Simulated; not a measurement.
## Molecular dynamics, with input and output: AlH$_{3}$ClF (part 1 of 4)

System: AlH$_{3}$ClF.
Method: RKS PBE/6-31G*.

It belongs to a series of runs on one base structure; here: dynamics from the highest image of the converged band. Figures and captions count atoms from 1; the log counts them from 0 in places.

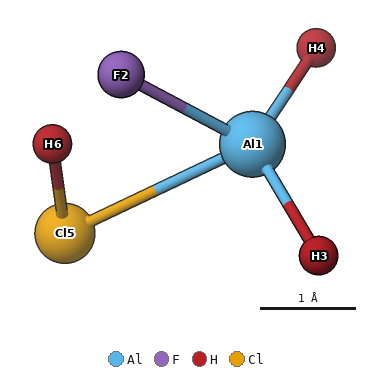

*The structure as given in the input (ball-and-stick view, seen at a tilt; atoms are numbered from 1 in the order of the input). Sticks mark near contacts.*

Bond lengths as drawn: Al–Cl 2.44 Å, Al–F 1.80 Å, Al–H 1.59 Å and Cl–H 1.47 Å.

**The input**
```yaml
crystal:
  periodic: [false, false, false]
  atoms:
    - { symbol: Al, position_ang: [0.011232, -0.155337, 0.008507] }
    - { symbol: F, position_ang: [0.014282, 0.051949, 1.795697] }
    - { symbol: H, position_ang: [1.431291, 0.150157, -0.641596] }
    - { symbol: H, position_ang: [-1.430156, 0.07018, -0.626983] }
    - { symbol: Cl, position_ang: [0.07993, -2.433694, 0.877809] }
    - { symbol: H, position_ang: [0.052222, -1.284053, 1.786767] }
basis:
  gaussian: { orbitals: "6-31G*" }
hamiltonian:
  xc: pbe
md:
  timestep: 0.5
  n_steps: 200
  ensemble: nve
  temperature: 100.0
  initial_velocities: maxwell_boltzmann
  seed: 5316
```

Run as:
```bash
dft run input.yaml --threads 1 --pin off --max-ram 2048MiB --backend cpu --events-out ev --progress --plain --runs-dir out
```

**Output**
```
Engine: dft, x86_64-unknown-linux-gnu
Functional definition: PBE
  parameter kappa = 0.804
  parameter beta = 0.06672455060314922
  exchange = pbe_x(kappa = kappa, mu = beta*pi^2/3)
  correlation = pbe_c(beta = beta)
699 factors; their error is unknown
mean field evaluation 1: about -21872.5022 eV, gradient 3.0e1 eV
mean field evaluation 2: about -21868.5415 eV, gradient 6.1e1 eV
mean field evaluation 4: about -21874.1931 eV, gradient 2.1e0 eV
mean field evaluation 8: about -21874.1801 eV, gradient 3.1e-2 eV
mean field -21874.18011618 eV, -803.8612924177 hartree, gradient 4.1e-5 eV, S^2 0.000000; 0 other end points of the search recorded, 0 dependent functions left out
the calculation of the forces begins
reference -21874.18015933 eV, -803.8612940034 hartree; 21, 21 occupied and 38, 38 virtual orbitals, 699 factors
md step     0: t =     0.00 fs  T =   100.0 K  F+E_penalty+E_count = -21874.18011618 eV  E_kin = 0.051704 eV  conserved = -21874.12841218 eV  (23 SCF iters)
these checks for a lower state are left out or cut short: starts, cluster_reference, orbital_swaps, neighbouring_geometries, increment
699 factors; their error is unknown
mean field evaluation 16: about -21874.1799 eV, gradient 1.4e-1 eV
mean field -21874.17995740 eV, -803.8612865827 hartree, gradient 1.3e-5 eV, S^2 0.000000; 0 other end points of the search recorded, 0 dependent functions left out
the calculation of the forces begins
reference -21874.18000056 eV, -803.8612881687 hartree; 21, 21 occupied and 38, 38 virtual orbitals, 699 factors
md step     1: t =     0.50 fs  T =    99.7 K  F+E_penalty+E_count = -21874.17995740 eV  E_kin = 0.051546 eV  conserved = -21874.12841168 eV  (20 SCF iters)
[... from here on the SCF iterations and repeated set-up lines of each step are left out, up to the last step ...]
md step     2: t =     1.00 fs  T =    98.8 K  F+E_penalty+E_count = -21874.17949323 eV  E_kin = 0.051083 eV  conserved = -21874.12841066 eV  (20 SCF iters)
md step     3: t =     1.50 fs  T =    97.3 K  F+E_penalty+E_count = -21874.17873897 eV  E_kin = 0.050330 eV  conserved = -21874.12840923 eV  (20 SCF iters)
md step     4: t =     2.00 fs  T =    95.4 K  F+E_penalty+E_count = -21874.17771683 eV  E_kin = 0.049309 eV  conserved = -21874.12840754 eV  (20 SCF iters)
md step     5: t =     2.50 fs  T =    92.9 K  F+E_penalty+E_count = -21874.17645361 eV  E_kin = 0.048048 eV  conserved = -21874.12840544 eV  (20 SCF iters)
md step     6: t =     3.00 fs  T =    90.1 K  F+E_penalty+E_count = -21874.17497971 eV  E_kin = 0.046576 eV  conserved = -21874.12840349 eV  (20 SCF iters)
md step     7: t =     3.50 fs  T =    86.9 K  F+E_penalty+E_count = -21874.17332558 eV  E_kin = 0.044924 eV  conserved = -21874.12840163 eV  (20 SCF iters)
md step     8: t =     4.00 fs  T =    83.4 K  F+E_penalty+E_count = -21874.17152075 eV  E_kin = 0.043121 eV  conserved = -21874.12839996 eV  (20 SCF iters)
md step     9: t =     4.50 fs  T =    79.7 K  F+E_penalty+E_count = -21874.16959210 eV  E_kin = 0.041194 eV  conserved = -21874.12839848 eV  (21 SCF iters)
md step    10: t =     5.00 fs  T =    75.8 K  F+E_penalty+E_count = -21874.16756330 eV  E_kin = 0.039166 eV  conserved = -21874.12839718 eV  (20 SCF iters)
md step    11: t =     5.50 fs  T =    71.7 K  F+E_penalty+E_count = -21874.16545478 eV  E_kin = 0.037059 eV  conserved = -21874.12839608 eV  (21 SCF iters)
md step    12: t =     6.00 fs  T =    67.5 K  F+E_penalty+E_count = -21874.16328426 eV  E_kin = 0.034889 eV  conserved = -21874.12839522 eV  (20 SCF iters)
md step    13: t =     6.50 fs  T =    63.2 K  F+E_penalty+E_count = -21874.16106744 eV  E_kin = 0.032673 eV  conserved = -21874.12839426 eV  (20 SCF iters)
md step    14: t =     7.00 fs  T =    58.8 K  F+E_penalty+E_count = -21874.15882011 eV  E_kin = 0.030427 eV  conserved = -21874.12839323 eV  (21 SCF iters)
md step    15: t =     7.50 fs  T =    54.5 K  F+E_penalty+E_count = -21874.15655898 eV  E_kin = 0.028167 eV  conserved = -21874.12839206 eV  (21 SCF iters)
md step    16: t =     8.00 fs  T =    50.1 K  F+E_penalty+E_count = -21874.15430309 eV  E_kin = 0.025912 eV  conserved = -21874.12839068 eV  (20 SCF iters)
md step    17: t =     8.50 fs  T =    45.8 K  F+E_penalty+E_count = -21874.15207463 eV  E_kin = 0.023686 eV  conserved = -21874.12838909 eV  (21 SCF iters)
md step    18: t =     9.00 fs  T =    41.6 K  F+E_penalty+E_count = -21874.14989921 eV  E_kin = 0.021512 eV  conserved = -21874.12838729 eV  (20 SCF iters)
md step    19: t =     9.50 fs  T =    37.6 K  F+E_penalty+E_count = -21874.14780567 eV  E_kin = 0.019420 eV  conserved = -21874.12838534 eV  (21 SCF iters)
md step    20: t =    10.00 fs  T =    33.7 K  F+E_penalty+E_count = -21874.14582519 eV  E_kin = 0.017442 eV  conserved = -21874.12838332 eV  (21 SCF iters)
md step    21: t =    10.50 fs  T =    30.2 K  F+E_penalty+E_count = -21874.14399005 eV  E_kin = 0.015609 eV  conserved = -21874.12838139 eV  (21 SCF iters)
md step    22: t =    11.00 fs  T =    27.0 K  F+E_penalty+E_count = -21874.14233176 eV  E_kin = 0.013952 eV  conserved = -21874.12837955 eV  (23 SCF iters)
md step    23: t =    11.50 fs  T =    24.2 K  F+E_penalty+E_count = -21874.14087951 eV  E_kin = 0.012502 eV  conserved = -21874.12837799 eV  (20 SCF iters)
md step    24: t =    12.00 fs  T =    21.8 K  F+E_penalty+E_count = -21874.13965819 eV  E_kin = 0.011281 eV  conserved = -21874.12837679 eV  (20 SCF iters)
md step    25: t =    12.50 fs  T =    19.9 K  F+E_penalty+E_count = -21874.13868694 eV  E_kin = 0.010311 eV  conserved = -21874.12837602 eV  (20 SCF iters)
md step    26: t =    13.00 fs  T =    18.6 K  F+E_penalty+E_count = -21874.13797799 eV  E_kin = 0.009602 eV  conserved = -21874.12837572 eV  (21 SCF iters)
md step    27: t =    13.50 fs  T =    17.7 K  F+E_penalty+E_count = -21874.13753619 eV  E_kin = 0.009160 eV  conserved = -21874.12837588 eV  (21 SCF iters)
md step    28: t =    14.00 fs  T =    17.4 K  F+E_penalty+E_count = -21874.13735906 eV  E_kin = 0.008983 eV  conserved = -21874.12837645 eV  (20 SCF iters)
md step    29: t =    14.50 fs  T =    17.5 K  F+E_penalty+E_count = -21874.13743761 eV  E_kin = 0.009060 eV  conserved = -21874.12837734 eV  (20 SCF iters)
md step    30: t =    15.00 fs  T =    18.1 K  F+E_penalty+E_count = -21874.13775756 eV  E_kin = 0.009379 eV  conserved = -21874.12837847 eV  (20 SCF iters)
md step    31: t =    15.50 fs  T =    19.2 K  F+E_penalty+E_count = -21874.13830143 eV  E_kin = 0.009921 eV  conserved = -21874.12838006 eV  (20 SCF iters)
md step    32: t =    16.00 fs  T =    20.6 K  F+E_penalty+E_count = -21874.13904903 eV  E_kin = 0.010668 eV  conserved = -21874.12838127 eV  (20 SCF iters)
md step    33: t =    16.50 fs  T =    22.4 K  F+E_penalty+E_count = -21874.13998133 eV  E_kin = 0.011599 eV  conserved = -21874.12838238 eV  (20 SCF iters)
md step    34: t =    17.00 fs  T =    24.6 K  F+E_penalty+E_count = -21874.14108063 eV  E_kin = 0.012697 eV  conserved = -21874.12838333 eV  (21 SCF iters)
md step    35: t =    17.50 fs  T =    27.0 K  F+E_penalty+E_count = -21874.14233186 eV  E_kin = 0.013948 eV  conserved = -21874.12838408 eV  (21 SCF iters)
md step    36: t =    18.00 fs  T =    29.7 K  F+E_penalty+E_count = -21874.14372297 eV  E_kin = 0.015338 eV  conserved = -21874.12838466 eV  (20 SCF iters)
md step    37: t =    18.50 fs  T =    32.6 K  F+E_penalty+E_count = -21874.14524460 eV  E_kin = 0.016859 eV  conserved = -21874.12838513 eV  (20 SCF iters)
md step    38: t =    19.00 fs  T =    35.8 K  F+E_penalty+E_count = -21874.14688912 eV  E_kin = 0.018504 eV  conserved = -21874.12838558 eV  (20 SCF iters)
md step    39: t =    19.50 fs  T =    39.2 K  F+E_penalty+E_count = -21874.14864925 eV  E_kin = 0.020263 eV  conserved = -21874.12838612 eV  (20 SCF iters)
md step    40: t =    20.00 fs  T =    42.8 K  F+E_penalty+E_count = -21874.15051636 eV  E_kin = 0.022130 eV  conserved = -21874.12838684 eV  (20 SCF iters)
md step    41: t =    20.50 fs  T =    46.6 K  F+E_penalty+E_count = -21874.15247886 eV  E_kin = 0.024091 eV  conserved = -21874.12838783 eV  (20 SCF iters)
md step    42: t =    21.00 fs  T =    50.5 K  F+E_penalty+E_count = -21874.15452091 eV  E_kin = 0.026132 eV  conserved = -21874.12838915 eV  (20 SCF iters)
md step    43: t =    21.50 fs  T =    54.6 K  F+E_penalty+E_count = -21874.15662157 eV  E_kin = 0.028231 eV  conserved = -21874.12839080 eV  (21 SCF iters)
md step    44: t =    22.00 fs  T =    58.7 K  F+E_penalty+E_count = -21874.15875472 eV  E_kin = 0.030362 eV  conserved = -21874.12839274 eV  (20 SCF iters)
md step    45: t =    22.50 fs  T =    62.8 K  F+E_penalty+E_count = -21874.16088956 eV  E_kin = 0.032495 eV  conserved = -21874.12839481 eV  (23 SCF iters)
md step    46: t =    23.00 fs  T =    66.9 K  F+E_penalty+E_count = -21874.16299217 eV  E_kin = 0.034595 eV  conserved = -21874.12839708 eV  (20 SCF iters)
md step    47: t =    23.50 fs  T =    70.8 K  F+E_penalty+E_count = -21874.16502685 eV  E_kin = 0.036627 eV  conserved = -21874.12839936 eV  (21 SCF iters)
md step    48: t =    24.00 fs  T =    74.6 K  F+E_penalty+E_count = -21874.16695828 eV  E_kin = 0.038557 eV  conserved = -21874.12840142 eV  (20 SCF iters)
md step    49: t =    24.50 fs  T =    78.0 K  F+E_penalty+E_count = -21874.16875388 eV  E_kin = 0.040351 eV  conserved = -21874.12840323 eV  (20 SCF iters)
md step    50: t =    25.00 fs  T =    81.2 K  F+E_penalty+E_count = -21874.17038533 eV  E_kin = 0.041981 eV  conserved = -21874.12840468 eV  (21 SCF iters)
md step    51: t =    25.50 fs  T =    84.0 K  F+E_penalty+E_count = -21874.17183018 eV  E_kin = 0.043424 eV  conserved = -21874.12840571 eV  (20 SCF iters)
md step    52: t =    26.00 fs  T =    86.4 K  F+E_penalty+E_count = -21874.17307269 eV  E_kin = 0.044666 eV  conserved = -21874.12840630 eV  (20 SCF iters)
md step    53: t =    26.50 fs  T =    88.4 K  F+E_penalty+E_count = -21874.17410406 eV  E_kin = 0.045698 eV  conserved = -21874.12840649 eV  (20 SCF iters)
md step    54: t =    27.00 fs  T =    90.0 K  F+E_penalty+E_count = -21874.17492202 eV  E_kin = 0.046516 eV  conserved = -21874.12840632 eV  (21 SCF iters)
md step    55: t =    27.50 fs  T =    91.1 K  F+E_penalty+E_count = -21874.17552984 eV  E_kin = 0.047124 eV  conserved = -21874.12840584 eV  (21 SCF iters)
md step    56: t =    28.00 fs  T =    91.9 K  F+E_penalty+E_count = -21874.17593510 eV  E_kin = 0.047530 eV  conserved = -21874.12840521 eV  (21 SCF iters)
md step    57: t =    28.50 fs  T =    92.3 K  F+E_penalty+E_count = -21874.17614802 eV  E_kin = 0.047743 eV  conserved = -21874.12840463 eV  (21 SCF iters)
md step    58: t =    29.00 fs  T =    92.4 K  F+E_penalty+E_count = -21874.17617950 eV  E_kin = 0.047775 eV  conserved = -21874.12840401 eV  (21 SCF iters)
md step    59: t =    29.50 fs  T =    92.1 K  F+E_penalty+E_count = -21874.17604010 eV  E_kin = 0.047637 eV  conserved = -21874.12840339 eV  (20 SCF iters)
md step    60: t =    30.00 fs  T =    91.6 K  F+E_penalty+E_count = -21874.17573904 eV  E_kin = 0.047336 eV  conserved = -21874.12840301 eV  (21 SCF iters)
md step    61: t =    30.50 fs  T =    90.7 K  F+E_penalty+E_count = -21874.17528301 eV  E_kin = 0.046880 eV  conserved = -21874.12840276 eV  (20 SCF iters)
md step    62: t =    31.00 fs  T =    89.5 K  F+E_penalty+E_count = -21874.17467657 eV  E_kin = 0.046274 eV  conserved = -21874.12840262 eV  (20 SCF iters)
md step    63: t =    31.50 fs  T =    88.0 K  F+E_penalty+E_count = -21874.17392261 eV  E_kin = 0.045520 eV  conserved = -21874.12840252 eV  (21 SCF iters)
md step    64: t =    32.00 fs  T =    86.3 K  F+E_penalty+E_count = -21874.17302338 eV  E_kin = 0.044621 eV  conserved = -21874.12840238 eV  (21 SCF iters)
md step    65: t =    32.50 fs  T =    84.3 K  F+E_penalty+E_count = -21874.17198195 eV  E_kin = 0.043580 eV  conserved = -21874.12840206 eV  (21 SCF iters)
md step    66: t =    33.00 fs  T =    82.0 K  F+E_penalty+E_count = -21874.17080387 eV  E_kin = 0.042402 eV  conserved = -21874.12840151 eV  (20 SCF iters)
md step    67: t =    33.50 fs  T =    79.5 K  F+E_penalty+E_count = -21874.16949866 eV  E_kin = 0.041098 eV  conserved = -21874.12840062 eV  (21 SCF iters)
md step    68: t =    34.00 fs  T =    76.7 K  F+E_penalty+E_count = -21874.16808119 eV  E_kin = 0.039682 eV  conserved = -21874.12839934 eV  (24 SCF iters)
md step    69: t =    34.50 fs  T =    73.8 K  F+E_penalty+E_count = -21874.16657243 eV  E_kin = 0.038175 eV  conserved = -21874.12839768 eV  (20 SCF iters)
md step    70: t =    35.00 fs  T =    70.8 K  F+E_penalty+E_count = -21874.16499957 eV  E_kin = 0.036604 eV  conserved = -21874.12839566 eV  (20 SCF iters)
md step    71: t =    35.50 fs  T =    67.7 K  F+E_penalty+E_count = -21874.16339542 eV  E_kin = 0.035002 eV  conserved = -21874.12839336 eV  (20 SCF iters)
md step    72: t =    36.00 fs  T =    64.6 K  F+E_penalty+E_count = -21874.16179718 eV  E_kin = 0.033406 eV  conserved = -21874.12839095 eV  (21 SCF iters)
md step    73: t =    36.50 fs  T =    61.6 K  F+E_penalty+E_count = -21874.16024443 eV  E_kin = 0.031856 eV  conserved = -21874.12838859 eV  (21 SCF iters)
md step    74: t =    37.00 fs  T =    58.8 K  F+E_penalty+E_count = -21874.15877671 eV  E_kin = 0.030390 eV  conserved = -21874.12838631 eV  (21 SCF iters)
md step    75: t =    37.50 fs  T =    56.2 K  F+E_penalty+E_count = -21874.15743150 eV  E_kin = 0.029047 eV  conserved = -21874.12838426 eV  (21 SCF iters)
md step    76: t =    38.00 fs  T =    53.9 K  F+E_penalty+E_count = -21874.15624176 eV  E_kin = 0.027859 eV  conserved = -21874.12838259 eV  (21 SCF iters)
md step    77: t =    38.50 fs  T =    51.9 K  F+E_penalty+E_count = -21874.15523421 eV  E_kin = 0.026853 eV  conserved = -21874.12838140 eV  (20 SCF iters)
md step    78: t =    39.00 fs  T =    50.4 K  F+E_penalty+E_count = -21874.15442811 eV  E_kin = 0.026047 eV  conserved = -21874.12838069 eV  (21 SCF iters)
md step    79: t =    39.50 fs  T =    49.2 K  F+E_penalty+E_count = -21874.15383495 eV  E_kin = 0.025454 eV  conserved = -21874.12838045 eV  (21 SCF iters)
md step    80: t =    40.00 fs  T =    48.5 K  F+E_penalty+E_count = -21874.15345874 eV  E_kin = 0.025078 eV  conserved = -21874.12838061 eV  (20 SCF iters)
md step    81: t =    40.50 fs  T =    48.2 K  F+E_penalty+E_count = -21874.15329708 eV  E_kin = 0.024916 eV  conserved = -21874.12838107 eV  (21 SCF iters)
md step    82: t =    41.00 fs  T =    48.3 K  F+E_penalty+E_count = -21874.15334268 eV  E_kin = 0.024961 eV  conserved = -21874.12838173 eV  (21 SCF iters)
md step    83: t =    41.50 fs  T =    48.7 K  F+E_penalty+E_count = -21874.15358500 eV  E_kin = 0.025203 eV  conserved = -21874.12838247 eV  (21 SCF iters)
md step    84: t =    42.00 fs  T =    49.6 K  F+E_penalty+E_count = -21874.15401211 eV  E_kin = 0.025629 eV  conserved = -21874.12838321 eV  (22 SCF iters)
md step    85: t =    42.50 fs  T =    50.7 K  F+E_penalty+E_count = -21874.15461211 eV  E_kin = 0.026228 eV  conserved = -21874.12838387 eV  (22 SCF iters)
md step    86: t =    43.00 fs  T =    52.2 K  F+E_penalty+E_count = -21874.15537426 eV  E_kin = 0.026990 eV  conserved = -21874.12838442 eV  (22 SCF iters)
md step    87: t =    43.50 fs  T =    54.0 K  F+E_penalty+E_count = -21874.15628947 eV  E_kin = 0.027905 eV  conserved = -21874.12838484 eV  (22 SCF iters)
md step    88: t =    44.00 fs  T =    56.0 K  F+E_penalty+E_count = -21874.15735040 eV  E_kin = 0.028965 eV  conserved = -21874.12838521 eV  (21 SCF iters)
md step    89: t =    44.50 fs  T =    58.3 K  F+E_penalty+E_count = -21874.15855077 eV  E_kin = 0.030165 eV  conserved = -21874.12838561 eV  (21 SCF iters)
md step    90: t =    45.00 fs  T =    60.9 K  F+E_penalty+E_count = -21874.15988442 eV  E_kin = 0.031498 eV  conserved = -21874.12838607 eV  (22 SCF iters)
md step    91: t =    45.50 fs  T =    63.7 K  F+E_penalty+E_count = -21874.16134402 eV  E_kin = 0.032957 eV  conserved = -21874.12838665 eV  (24 SCF iters)
md step    92: t =    46.00 fs  T =    66.8 K  F+E_penalty+E_count = -21874.16291999 eV  E_kin = 0.034532 eV  conserved = -21874.12838759 eV  (21 SCF iters)
md step    93: t =    46.50 fs  T =    70.0 K  F+E_penalty+E_count = -21874.16459866 eV  E_kin = 0.036210 eV  conserved = -21874.12838870 eV  (20 SCF iters)
md step    94: t =    47.00 fs  T =    73.4 K  F+E_penalty+E_count = -21874.16636214 eV  E_kin = 0.037972 eV  conserved = -21874.12839014 eV  (20 SCF iters)
md step    95: t =    47.50 fs  T =    77.0 K  F+E_penalty+E_count = -21874.16818731 eV  E_kin = 0.039795 eV  conserved = -21874.12839189 eV  (20 SCF iters)
md step    96: t =    48.00 fs  T =    80.6 K  F+E_penalty+E_count = -21874.17004604 eV  E_kin = 0.041652 eV  conserved = -21874.12839384 eV  (19 SCF iters)
md step    97: t =    48.50 fs  T =    84.2 K  F+E_penalty+E_count = -21874.17190611 eV  E_kin = 0.043510 eV  conserved = -21874.12839603 eV  (19 SCF iters)
md step    98: t =    49.00 fs  T =    87.7 K  F+E_penalty+E_count = -21874.17373208 eV  E_kin = 0.045334 eV  conserved = -21874.12839831 eV  (21 SCF iters)
md step    99: t =    49.50 fs  T =    91.1 K  F+E_penalty+E_count = -21874.17548725 eV  E_kin = 0.047087 eV  conserved = -21874.12840055 eV  (21 SCF iters)
md step   100: t =    50.00 fs  T =    94.3 K  F+E_penalty+E_count = -21874.17713556 eV  E_kin = 0.048733 eV  conserved = -21874.12840261 eV  (21 SCF iters)
md step   101: t =    50.50 fs  T =    97.2 K  F+E_penalty+E_count = -21874.17864371 eV  E_kin = 0.050239 eV  conserved = -21874.12840439 eV  (20 SCF iters)
md step   102: t =    51.00 fs  T =    99.8 K  F+E_penalty+E_count = -21874.17998301 eV  E_kin = 0.051577 eV  conserved = -21874.12840571 eV  (20 SCF iters)
md step   103: t =    51.50 fs  T =   102.0 K  F+E_penalty+E_count = -21874.18113111 eV  E_kin = 0.052725 eV  conserved = -21874.12840658 eV  (20 SCF iters)
md step   104: t =    52.00 fs  T =   103.8 K  F+E_penalty+E_count = -21874.18207292 eV  E_kin = 0.053666 eV  conserved = -21874.12840704 eV  (21 SCF iters)
md step   105: t =    52.50 fs  T =   105.2 K  F+E_penalty+E_count = -21874.18280081 eV  E_kin = 0.054394 eV  conserved = -21874.12840703 eV  (21 SCF iters)
md step   106: t =    53.00 fs  T =   106.2 K  F+E_penalty+E_count = -21874.18331450 eV  E_kin = 0.054908 eV  conserved = -21874.12840662 eV  (20 SCF iters)
md step   107: t =    53.50 fs  T =   106.8 K  F+E_penalty+E_count = -21874.18362003 eV  E_kin = 0.055214 eV  conserved = -21874.12840594 eV  (21 SCF iters)
md step   108: t =    54.00 fs  T =   107.0 K  F+E_penalty+E_count = -21874.18372817 eV  E_kin = 0.055323 eV  conserved = -21874.12840506 eV  (20 SCF iters)
md step   109: t =    54.50 fs  T =   106.9 K  F+E_penalty+E_count = -21874.18365285 eV  E_kin = 0.055249 eV  conserved = -21874.12840418 eV  (20 SCF iters)
```

Run time: the PBE/6-31G* dynamics run behind this (6 atoms in its input) needed 4.4 min on one thread of Intel Xeon Platinum 8259CL (Skylake/Cascade Lake), with a peak memory of 0.11 GiB. The host was shared with other jobs. The program was a development build.
